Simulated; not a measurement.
**PH₄ (doublet): inputs that go wrong at distance P1–H3 = 3.133 Å**

2 inputs are run for PH₄ (doublet) as typed; the log has to tell whether the result can be used and what must change.

Computed with an electronic-structure code, Gaussian basis. Level: the settings change from run to run.

21 further runs of the same task are left out: 17 that didn't finish, 4 set aside as unsound or not needed.

## Step 1: The geometry

The geometry derives from a PBE0/def2-TZVP stationary point (not a proven minimum). One bond is set to the value named and the two fragments are kept rigid.

5 atoms, charge 0, spin multiplicity 2.

Atoms are counted from 1 here; the program's logs count them from 0.

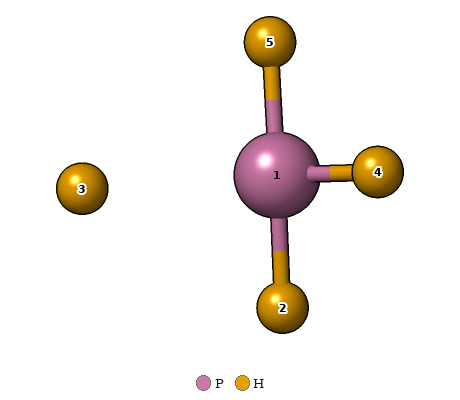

The structure; phosphorus pink, hydrogen amber; atoms are numbered from 1 in the order of the file.

## Step 2: Attempt 1

Input file in.yaml:

```yaml
crystal:
  periodic: [false, false, false]
  atoms:
    - {symbol: P, position_ang: [0.077593, -0.037948, 0.000000]}
    - {symbol: H, position_ang: [0.193543, -0.037948, -1.514668]}
    - {symbol: H, position_ang: [-1.940832, 2.358226, 0.000000]}
    - {symbol: H, position_ang: [-0.830664, -1.116186, 0.000000]}
    - {symbol: H, position_ang: [0.193543, -0.037948, 1.514668]}
basis:
  gaussian: {orbitals: def2-mTZVP}
magnetization: {spin_polarized: false, initial_magnetization: 1}
hamiltonian: {xc: {name: PBE}, pseudopotentials: {relativity: scalar}}
correlation: {method: ccsdt_q_b, electrons: outside_noble_gas}
accuracy: high
multiplicity: 3
output: {forces: true}
```

Launch:

```bash
$ dft run in.yaml --threads 1 --pin off --events-out ev --progress --plain --max-ram 2393MiB
```

The log of the run:

```text
Error: YAML parse error: error: line 15 column 1: unknown field `multiplicity`, expected one of crystal, accuracy, basis, kpoints, hamiltonian, magnetization, projection, total_charge, correlation, batch, efield, external_charges, scf, relax, neb, saddle, md, ramp, phonons, dielectric, real_time, elastic, magnetic_configurations, gw, evaluate, workflow, output, checkpoint, execution
  --> <input>:15:1
   |
13 | correlation: {method: ccsdt_q_b, electrons: outside_noble_gas}
14 | accuracy: high
15 | multiplicity: 3
   | ^ unknown field `multiplicity`, expected one of crystal, accuracy, basis, kpoints, hamiltonian, magnetization, projection, total_charge, correlation, batch, efield, external_charges, scf, relax, neb, saddle, md, ramp, phonons, dielectric, real_time, elastic, magnetic_configurations, gw, evaluate, workflow, output, checkpoint, execution
16 | output: {forces: true}
   |
```

Wall time 0.03 s (1 thread of Intel Xeon Platinum 8488C, shared host).

**Diagnosis.** The run was refused. The input holds a key that the program doesn't read here. To mend it, remove it or spell it as the reference does.

## Step 3: Attempt 2

Input file in.yaml:

```yaml
crystal:
  periodic: [false, false, false]
  atoms:
    - {symbol: P, position_ang: [0.077593, -0.037948, 0.000000]}
    - {symbol: H, position_ang: [0.193543, -0.037948, -1.514668]}
    - {symbol: H, position_ang: [-1.940832, 2.358226, 0.000000]}
    - {symbol: H, position_ang: [-0.830664, -1.116186, 0.000000]}
    - {symbol: H, position_ang: [0.193543, -0.037948, 1.514668]}
basis:
  gaussian: {orbitals: 6-31G}
magnetization: {spin_polarized: false, initial_magnetization: 1}
correlation: {method: sc_nevpt2, electrons: outside_noble_gas}
```

The command is unchanged.

The log of the run:

```text
Error: this correlation method needs an active space: name one as the reference
```

Wall time 0.03 s (1 thread of Intel Xeon Platinum 8488C, shared host).

What is wrong: The run was refused. This method needs an active space and has none. Cure: add an active_space block.

## Step 4: Summary

```
attempt                  level    ended                                                     cause    time
      1  CCSDT(Q)/B/def2-mTZVP  refused  the input holds a key that the program doesn't read here  0.03 s
      2      'sc_nevpt2'/6-31G  refused            this method needs an active space and has none  0.03 s
```

2 refused.
